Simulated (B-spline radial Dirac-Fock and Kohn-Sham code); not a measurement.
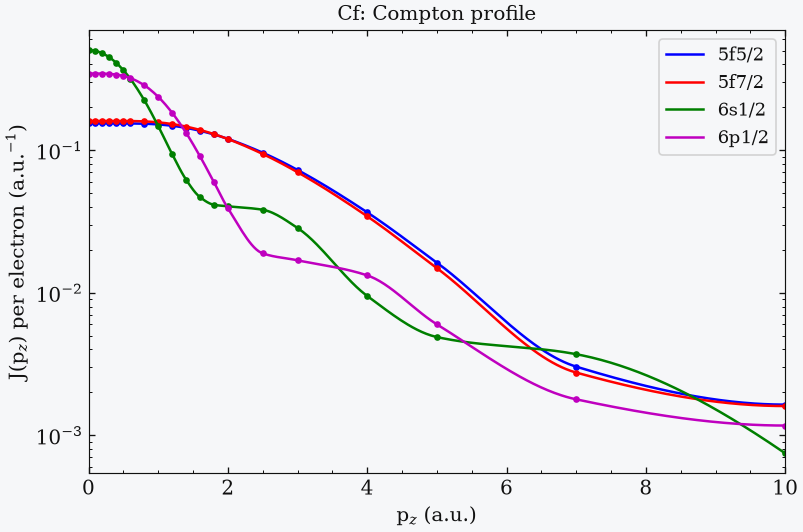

**Figure.** Compton profiles of the subshells 5f5/2, 5f7/2, 6s1/2 and 6p1/2, per electron. The figure is for atomic Cf in the configuration [Rn] 5f10 7s2. Level of theory: the impulse approximation on Dirac–Fock orbitals (average of configuration); calculated with a B-spline radial code. Open shells are averaged over j.

5f5/2: J(0) = 0.154, half width 2.9 a.u., ⟨p⟩ = 4.50 a.u.; 5f7/2: J(0) = 0.161, half width 2.8 a.u., ⟨p⟩ = 4.35 a.u.; 6s1/2: J(0) = 0.504, half width 0.74 a.u., ⟨p⟩ = 2.51 a.u.; 6p1/2: J(0) = 0.345, half width 1.2 a.u., ⟨p⟩ = 2.53 a.u. Of these the tallest at pz = 0 is 6s1/2.
